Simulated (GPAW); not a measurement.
# Band structures of SnO, SnS and SnSe

SnO, SnS and SnSe in single layers of one structure, each calculated in GPAW with the LDA functional. They differ in one element alone, O, S and Se, which stand in one column of the periodic table. Each panel has its zero at its own valence-band top.

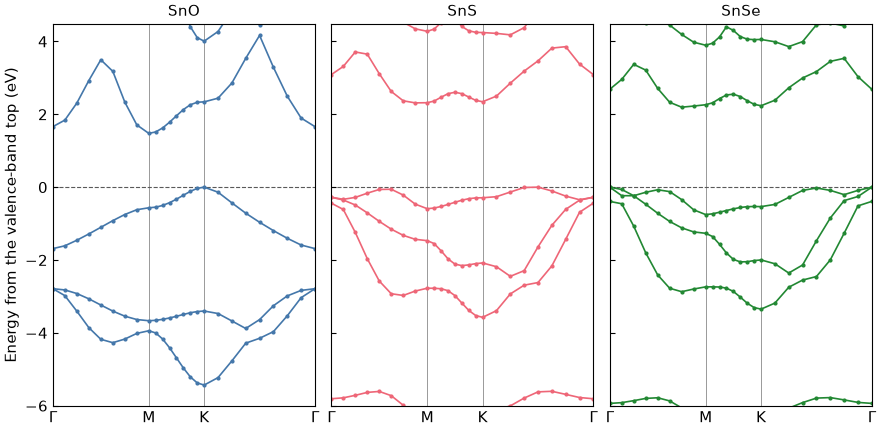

| compound | a (Å) | gap on the path (eV) | kind | valence top | conduction bottom |
| --- | --- | --- | --- | --- | --- |
| SnO | 3.23 | 1.48 | indirect | K | M |
| SnS | 3.62 | 2.31 | indirect | between Γ and K (about 50 % of the way from Γ) | between M and Γ (about 12 % of the way from M) |
| SnSe | 3.77 | 2.19 | indirect | Γ | between M and Γ (about 25 % of the way from M) |

The gap doesn't follow the column: SnO has 1.48 eV, SnS has 2.31 eV and SnSe has 2.19 eV. All three gaps are indirect on this path. Spin–orbit coupling is left out, which matters most for the heaviest of them.

Measured cost of this study's runs, whether or not they are used above (GPAW, LDA, 2 atoms), all on 4 MPI ranks of Arm Neoverse V1, shared host:

| run | formula | k-mesh | cutoff | wall time |
| --- | --- | --- | --- | --- |
| SCF | SnO | 12×12×1 | 600 eV | 7.9 s |
| bands | SnO | – | 600 eV | 8.6 s |
| SCF | SnS | 12×12×1 | 450 eV | 7.1 s |
| bands | SnS | – | 450 eV | 8.5 s |
| SCF | SnSe | 9×9×1 | 450 eV | 5.6 s |
| bands | SnSe | – | 450 eV | 7.9 s |

Each time is that of one step. Some steps read the files of earlier runs, which need not all be listed here.
